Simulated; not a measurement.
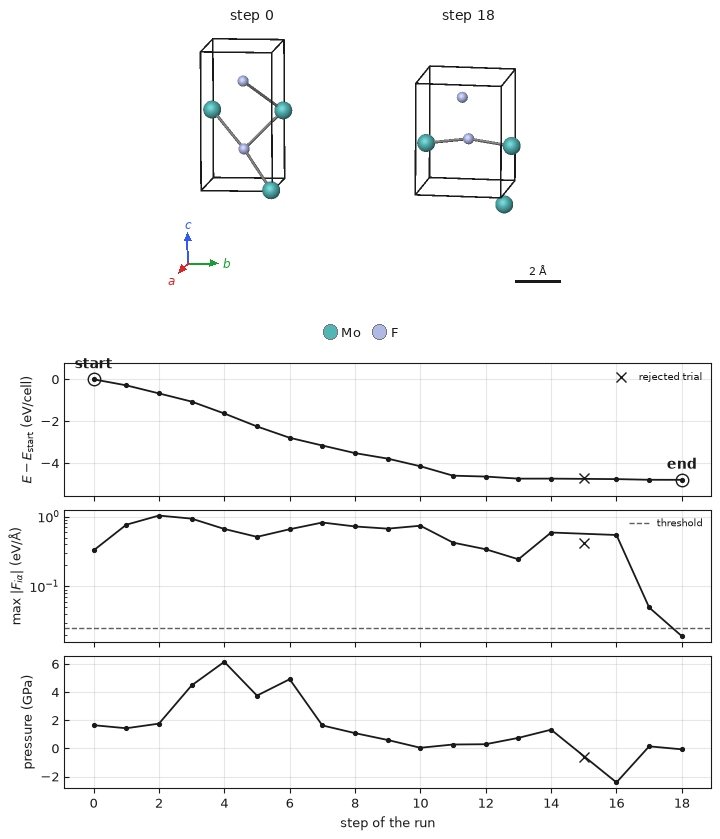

First and last geometry of a relaxation of crystalline MoF (a generated structure, set up in P1) (coarse preliminary run), with the history of the run. A ball-and-stick model of the cell of the calculation, seen slightly off an axis.

These are results of DFT PBE, scalar-relativistic, plane waves, PAW, not measurements.

The input:
```yaml
crystal:
  lattice:
    - [-0.0210331236, -0.0391277328, -2.3946620833]
    - [-0.096875923, -3.345090508, -0.0524106426]
    - [-6.5261756419, -0.193751846, -0.056346711]
  atoms:
    - { symbol: Mo, position: [0.0232054278, 0.989894484, 0.4918545891] }
    - { symbol: Mo, position: [-0.0190648752, -0.0178219592, 0.00656872] }
    - { symbol: F, position: [0.5216779298, 0.5132381647, 0.7474576448] }
    - { symbol: F, position: [0.4741815176, 0.5146893104, 0.2541190461] }
basis:
  ecutwfc: 420
kpoints:
  mp_grid: { grid: [8, 6, 4] }
hamiltonian:
  xc: pbe
scf:
  occupations: { method: gaussian, width: 0.2 }
  lower_state_search: "off"
output:
  forces: true
  stress: true
  eigenvalues: true
relax:
  adjacent_minimum: "off"
  f_tol: 0.025
  max_steps: 60
  cell: { stress_tol: 0.25 }
```

Command:
```bash
dft run input.yaml --threads 1 --pin off --max-ram 2560MiB --backend cpu --events-out ev --progress --plain --runs-dir out
```

Q: What do the curves and the structures tell?

A: The run was cut off at its time limit before the relaxation converged, so the last structure is only a point on the way. The largest move relative to the cell is that of F4, 1.05 Å along [−2 0 1]. Largest moves by element: F 1.05 Å, Mo 0.94 Å. The volume changes by +4.2 %, with a 2.395 → 2.647 Å (+10.5 %), b 3.347 → 4.004 Å (+19.6 %), c 6.529 → 5.161 Å (−21.0 %), α 86.6° → 88.6°, β 89.0° → 95.7°, γ 88.2° → 89.4°. Among the contacts that change: Mo2–F4 2.508 → 3.687 Å, Mo1–Mo2 3.879 → 2.874 Å, Mo1–F3 2.552 → 3.517 Å, Mo1–F3 (another image) 2.528 → 3.491 Å. Among the angles between lasting bonds that change: F3–Mo2–F3 79.0° → 163.8°, Mo2–F3–Mo2 79.0° → 163.8°, F4–Mo1–F4 83.5° → 163.8°. The space group (tolerance 0.01 Å) goes from P1 (No. 1) to P-1 (No. 2). After 17 accepted moves (18 points after the start) the energy has fallen by 4.796 eV per cell of the calculation. The largest force component goes from 0.33 to 0.019 eV/Å. The pressure goes from 1.65 to −0.06 GPa. The line search rejected the trial step at point 15 of the run.

```
step  E − E(0), meV/atom  largest force component, eV/Å  pressure, GPa  volume, Å³/atom      note
   0                0.00                         0.3272           1.65           13.054          
   1              -71.68                         0.7637           1.44           12.849          
   2             -167.86                         1.0341           1.76           12.645          
   3             -265.64                         0.9340           4.48           12.419          
   4             -407.57                         0.6646           6.16           12.388          
   5             -562.11                         0.5120           3.76           12.532          
   6             -697.32                         0.6583           4.92           12.395          
   7             -789.50                         0.8217           1.64           12.486          
   8             -880.17                         0.7216           1.09           12.575          
   9             -946.00                         0.6709           0.60           12.729          
  10            -1037.26                         0.7391           0.05           13.029          
  11            -1149.46                         0.4234           0.28           13.062          
  12            -1160.00                         0.3399           0.30           13.083          
  13            -1184.78                         0.2442           0.75           13.270          
  14            -1184.57                         0.5910           1.33           13.576          
  15            -1171.87                         0.4145          -0.58           13.673  rejected
  16            -1190.44                         0.5443          -2.42           13.732          
  17            -1198.40                         0.0497           0.15           13.584          
  18            -1199.04                         0.0193          -0.06           13.606
```

Run time: the PBE cell relaxation behind this (4 atoms in its input) was stopped at its time limit after 9 min of wall time on one thread of Intel Xeon at 2.5 GHz (Skylake/Cascade Lake), with a peak memory of 0.44 GiB. The host was shared, and the program was a development build.
